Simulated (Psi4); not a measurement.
## Energy and gradient calculation of Si2H6

Si2H6 (Si(SiH3)H3), computed with SOGGA11-X/6-311G*, RKS (Psi4 1.11).

The geometry comes from this level: GFN2-xTB.

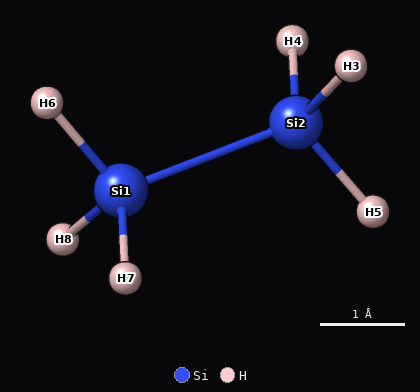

**Figure 1.** The structure as given in the input (ball-and-stick view, seen at a tilt; atoms are numbered from 1 in the order of the input).

### The input (job.in)
```
memory 1.6 GB

molecule m {
  0 1
  Si    -0.003820     0.008720    -1.153760
  Si     0.003300    -0.007010     1.151760
  H      0.787910     1.093190     1.720490
  H      0.570390    -1.241800     1.702990
  H     -1.342970     0.113550     1.719020
  H      1.349220    -0.009830    -1.716900
  H     -0.663510     1.194270    -1.706010
  H     -0.700510    -1.151100    -1.717600
  units angstrom
}

set {
  scf_type disk_df
  guess    sap
  maxiter  60
}

e_tot, wfn = gradient('sogga11-x/6-311G*', return_wfn=True)
```

Hardware: 1 thread of Intel Xeon (Granite Rapids), 16 GiB of memory available, shared host.

Command:
```bash
psi4 job.in job.out -n 1
```

### The program's output
```
Psi4 1.11 release

gradient() will perform analytic gradient computation.

   => Loading Basis Set <=

    Name: 6-311G*
    Role: ORBITAL
    Keyword: BASIS

         ---------------------------------------------------------
                                   SCF
                              RKS Reference
                        1 Threads,   1525 MiB Core
         ---------------------------------------------------------

  ==> Geometry <==

    Molecular point group: c1
    Full point group: C1

    Geometry (in Angstrom), charge = 0, multiplicity = 1:

       Center              X                  Y                   Z               Mass
    ------------   -----------------  -----------------  -----------------  -----------------
         SI          -0.003593973017     0.007976346968    -1.152889877705    27.976926534650
         SI           0.003526026983    -0.007753653032     1.152630122295    27.976926534650
         H            0.788136026983     1.092446346968     1.721360122295     1.007825032230
         H            0.570616026983    -1.242543653032     1.703860122295     1.007825032230
         H           -1.342743973017     0.112806346968     1.719890122295     1.007825032230
         H            1.349446026983    -0.010573653032    -1.716029877705     1.007825032230
         H           -0.663283973017     1.193526346968    -1.705139877705     1.007825032230
         H           -0.700283973017    -1.151843653032    -1.716729877705     1.007825032230

  Running in c1 symmetry.

  Rotational constants: A =      1.52036  B =      0.17261  C =      0.17260 [cm^-1]
  Rotational constants: A =  45579.20202  B =   5174.69700  C =   5174.54060 [MHz]
  Nuclear repulsion =   91.911215534472618

  Charge       = 0
  Multiplicity = 1
  Electrons    = 34
  Nalpha       = 17
  Nbeta        = 17

  ==> Algorithm <==

  SCF Algorithm Type is DISK_DF.
  DIIS enabled.
  MOM disabled.
  Fractional occupation disabled.
  Guess Type is SAP.
  Energy threshold   = 1.00e-08
  Density threshold  = 1.00e-08
  Integral threshold = 1.00e-12

  ==> Primary Basis <==

  Basis Set: 6-311G*
    Blend: 6-311G*
    Number of shells: 42
    Number of basis functions: 70
    Number of Cartesian functions: 72
    Spherical Harmonics?: true
    Max angular momentum: 2

  ==> DFT Potential <==

   => LibXC <=

    Version 7.1.2

   => Composite Functional: SOGGA11-X <=

   SOGGA11-X Hybrid Exchange-Correlation Functional

    Deriv               =              1
    GGA                 =           TRUE
    Meta                =          FALSE

    Exchange Hybrid     =           TRUE
    MP2 Hybrid          =          FALSE

   => Exchange Functionals <=

    1.0000   XC_HYB_GGA_X_SOGGA11_X

   => Exact (HF) Exchange <=

    0.4015               HF

   => Correlation Functionals <=

    1.0000   XC_GGA_C_SOGGA11_X

   => LibXC Density Thresholds  <==

    XC_GGA_C_SOGGA11_X:  1.00E-14
    XC_HYB_GGA_X_SOGGA11_X:  1.00E-15

   => Molecular Quadrature <=

    Radial Scheme          =       TREUTLER
    Pruning Scheme         =           NONE
    Nuclear Scheme         =       TREUTLER

    Blocking Scheme        =         OCTREE
    BS radius alpha        =              1
    Pruning alpha          =              1
    Radial Points          =             75
    Spherical Points       =            302
    Total Points           =         173853
    Total Blocks           =           1350
    Max Points             =            256
    Max Functions          =             69
    Weights Tolerance      =       1.00E-15

   => Loading Basis Set <=

    Name: (6-311G* AUX)
    Role: JKFIT
    Keyword: DF_BASIS_SCF

  ==> Integral Setup <==

  ==> DiskDFJK: Density-Fitted J/K Matrices <==

    J tasked:                  Yes
    K tasked:                  Yes
    wK tasked:                  No
    Integrals threads:           1
    Memory [MiB]:              871
    Algorithm:                Core
    Integral Cache:           NONE
    Schwarz Cutoff:          1E-12
    Fitting Condition:       1E-10

   => Auxiliary Basis Set <=

  Basis Set: (6-311G* AUX)
    Blend: CC-PVTZ-JKFIT
    Number of shells: 134
    Number of basis functions: 422
    Number of Cartesian functions: 500
    Spherical Harmonics?: true
    Max angular momentum: 4

  Cached 100.0% of DFT collocation blocks in 0.267 [GiB].

  Minimum eigenvalue in the overlap matrix is 8.1912032627E-03.
  Reciprocal condition number of the overlap matrix is 1.5947530216E-03.
    Using symmetric orthogonalization.

  ==> Pre-Iterations <==

  ==> SAP guess <==

   => Molecular Quadrature <=

    Radial Scheme          =       TREUTLER
    Pruning Scheme         =           NONE
    Nuclear Scheme         =       TREUTLER

    Blocking Scheme        =         OCTREE
    BS radius alpha        =              1
    Pruning alpha          =              1
    Radial Points          =             75
    Spherical Points       =            302
    Total Points           =         173853
    Total Blocks           =           1350
    Max Points             =            256
    Max Functions          =             69
    Weights Tolerance      =       1.00E-15

   -------------------------------------------------------
    Irrep   Nso     Nmo     Nalpha   Nbeta   Ndocc  Nsocc
   -------------------------------------------------------
     A         70      70      17      17      17       0
   -------------------------------------------------------
    Total      70      70      17      17      17       0
   -------------------------------------------------------

  ==> Iterations <==

                           Total Energy        Delta E     RMS |[F,P]|

   @DF-RKS iter   1:  -582.22101982916831   -5.82221e+02   1.90024e-02 DIIS/ADIIS
   @DF-RKS iter   2:  -582.48839990125634   -2.67380e-01   5.68892e-03 DIIS/ADIIS
   @DF-RKS iter   3:  -582.56771254612624   -7.93126e-02   2.62950e-03 DIIS/ADIIS
   @DF-RKS iter   4:  -582.58232052939206   -1.46080e-02   9.78959e-05 DIIS
   @DF-RKS iter   5:  -582.58235625641248   -3.57270e-05   1.43268e-05 DIIS
   @DF-RKS iter   6:  -582.58235716309525   -9.06683e-07   2.51984e-06 DIIS
   @DF-RKS iter   7:  -582.58235719312097   -3.00257e-08   5.33679e-07 DIIS
   @DF-RKS iter   8:  -582.58235719426852   -1.14755e-09   3.37969e-08 DIIS
   @DF-RKS iter   9:  -582.58235719427694   -8.41283e-12   7.91836e-09 DIIS
  Energy and wave function converged.

  ==> Post-Iterations <==

   Electrons on quadrature grid:
      Ntotal   =   34.0000074563 ; deviation = 7.456e-06

    Orbital Energies [Eh]
    ---------------------

    Doubly Occupied:

       1A    -66.777447     2A    -66.777376     3A     -5.505747
       4A     -5.505600     5A     -3.776322     6A     -3.776177
       7A     -3.776176     8A     -3.776050     9A     -3.776048
      10A     -3.775558    11A     -0.636279    12A     -0.567762
      13A     -0.410635    14A     -0.410618    15A     -0.384531
      16A     -0.384492    17A     -0.348069

    Virtual:

      18A      0.028512    19A      0.028591    20A      0.036628
      21A      0.059829    22A      0.081175    23A      0.081288
      24A      0.118865    25A      0.147668    26A      0.165562
      27A      0.165572    28A      0.197326    29A      0.197327
      30A      0.236250    31A      0.332356    32A      0.387835
      33A      0.387878    34A      0.423523    35A      0.423526
      36A      0.455023    37A      0.510323    38A      0.564453
      39A      0.569143    40A      0.569272    41A      0.651952
      42A      0.724882    43A      0.725062    44A      0.917111
      45A      0.917376    46A      0.933836    47A      0.933916
      48A      1.012071    49A      1.194672    50A      1.194693
      51A      1.252824    52A      1.252947    53A      1.334194
      54A      1.339031    55A      2.355907    56A      2.444859
      57A      2.444903    58A      2.453473    59A      2.453494
      60A      2.506348    61A      5.458073    62A      5.567566
      63A     11.476110    64A     11.476117    65A     11.510771
      66A     11.523188    67A     11.523223    68A     11.580528
      69A    141.464406    70A    141.580644

    Final Occupation by Irrep:
              A
    DOCC [    17 ]
    NA   [    17 ]
    NB   [    17 ]

  @DF-RKS Final Energy:  -582.58235719427694

   => Energetics <=

    Nuclear Repulsion Energy =             91.9112155344726176
    One-Electron Energy =                -988.8585309801867425
    Two-Electron Energy =                 341.2556525283592350
    DFT Exchange-Correlation Energy =     -26.8906942769220194
    Empirical Dispersion Energy =           0.0000000000000000
    VV10 Nonlocal Energy =                  0.0000000000000000
    Total Energy =                       -582.5823571942769377

Computation Completed

Properties will be evaluated at   0.000000,   0.000000,   0.000000 [a0]

Properties computed using the SCF density matrix

 Multipole Moments:

 ------------------------------------------------------------------------------------
     Multipole            Electronic (a.u.)      Nuclear  (a.u.)        Total (a.u.)
 ------------------------------------------------------------------------------------

 L = 1.  Multiply by 2.5417464519 to convert [e a0] to [Debye]
 Dipole X            :         -0.0025531            0.0017667           -0.0007864
 Dipole Y            :          0.0079252           -0.0057905            0.0021347
 Dipole Z            :         -0.0116733            0.0067542           -0.0049192
 Magnitude           :                                                    0.0054197

 ------------------------------------------------------------------------------------

	total time  =          3 seconds =       0.05 minutes

         ------------------------------------------------------------
                                   SCF GRAD
         ------------------------------------------------------------

  ==> Geometry <==

    Molecular point group: c1
    Full point group: C1

    Geometry (in Angstrom), charge = 0, multiplicity = 1:

       Center              X                  Y                   Z               Mass
    ------------   -----------------  -----------------  -----------------  -----------------
         SI          -0.003593973017     0.007976346968    -1.152889877705    27.976926534650
         SI           0.003526026983    -0.007753653032     1.152630122295    27.976926534650
         H            0.788136026983     1.092446346968     1.721360122295     1.007825032230
         H            0.570616026983    -1.242543653032     1.703860122295     1.007825032230
         H           -1.342743973017     0.112806346968     1.719890122295     1.007825032230
         H            1.349446026983    -0.010573653032    -1.716029877705     1.007825032230
         H           -0.663283973017     1.193526346968    -1.705139877705     1.007825032230
         H           -0.700283973017    -1.151843653032    -1.716729877705     1.007825032230

  Nuclear repulsion =   91.911215534472618

  ==> Basis Set <==

  Basis Set: 6-311G*
    Blend: 6-311G*
    Number of shells: 42
    Number of basis functions: 70
    Number of Cartesian functions: 72
    Spherical Harmonics?: true
    Max angular momentum: 2

  ==> DFJKGrad: Density-Fitted SCF Gradients <==

    Gradient:                    1
    J tasked:                  Yes
    K tasked:                  Yes
    wK tasked:                  No
    Integrals threads:           1
    Memory [MiB]:             1144
    Schwarz Cutoff:          1E-12
    Fitting Condition:       1E-10

   => Auxiliary Basis Set <=

  Basis Set: (6-311G* AUX)
    Blend: CC-PVTZ-JKFIT
    Number of shells: 134
    Number of basis functions: 422
    Number of Cartesian functions: 500
    Spherical Harmonics?: true
    Max angular momentum: 4

  ==> DFT Potential <==

   => LibXC <=

    Version 7.1.2

   => Composite Functional: SOGGA11-X <=

   SOGGA11-X Hybrid Exchange-Correlation Functional

    Deriv               =              1
    GGA                 =           TRUE
    Meta                =          FALSE

    Exchange Hybrid     =           TRUE
    MP2 Hybrid          =          FALSE

   => Exchange Functionals <=

    1.0000   XC_HYB_GGA_X_SOGGA11_X

   => Exact (HF) Exchange <=

    0.4015               HF

   => Correlation Functionals <=

    1.0000   XC_GGA_C_SOGGA11_X

   => LibXC Density Thresholds  <==

    XC_GGA_C_SOGGA11_X:  1.00E-14
    XC_HYB_GGA_X_SOGGA11_X:  1.00E-15

   => Molecular Quadrature <=

    Radial Scheme          =       TREUTLER
    Pruning Scheme         =           NONE
    Nuclear Scheme         =       TREUTLER

    Blocking Scheme        =         OCTREE
    BS radius alpha        =              1
    Pruning alpha          =              1
    Radial Points          =             75
    Spherical Points       =            302
    Total Points           =         173853
    Total Blocks           =           1350
    Max Points             =            256
    Max Functions          =             69
    Weights Tolerance      =       1.00E-15

  -Total Gradient:
     Atom            X                  Y                   Z
    ------   -----------------  -----------------  -----------------
       1       -0.000158353104     0.000292233108     0.007695922031
       2       -0.000115584592     0.000121767940    -0.008286300845
       3       -0.005141972868    -0.007400629883    -0.000158705462
       4       -0.003804209110     0.008096120360    -0.000008876743
       5        0.009066626011    -0.000793992212    -0.000208148390
       6       -0.009098896230     0.000205638578     0.000328716304
       7        0.004523483703    -0.008254191224     0.000309306067
       8        0.004724359948     0.007735600729     0.000325320588

	total time  =          1 seconds =       0.02 minutes

    Psi4 run time: 0:00:03.89
```

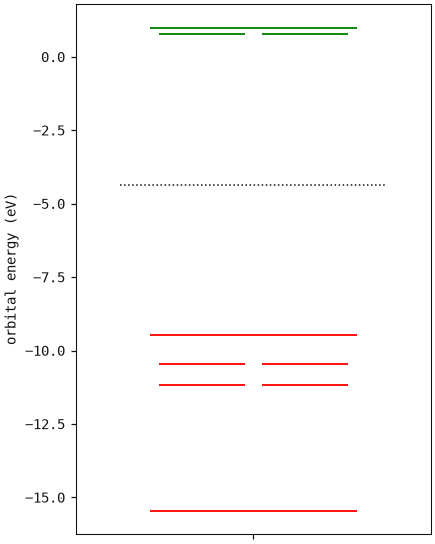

**Figure 2.** Orbital energies near the frontier; the dotted line parts filled from empty levels, and levels within 0.02 eV of each other stand side by side. Highest filled −9.47 eV, lowest empty 0.78 eV, 10.25 eV apart.

### Key numbers

- outcome: converged
- total energy: −582.582357 hartree
- basis functions: 70
- largest force: 0.484 eV/Å
- HOMO: −9.47 eV
- LUMO: 0.78 eV
- dipole moment: 0.01 D
- wall time: 4.8 s
- peak memory: 0.51 GiB

### Remarks

Settings chosen away from the usual ones: guess set to sap.
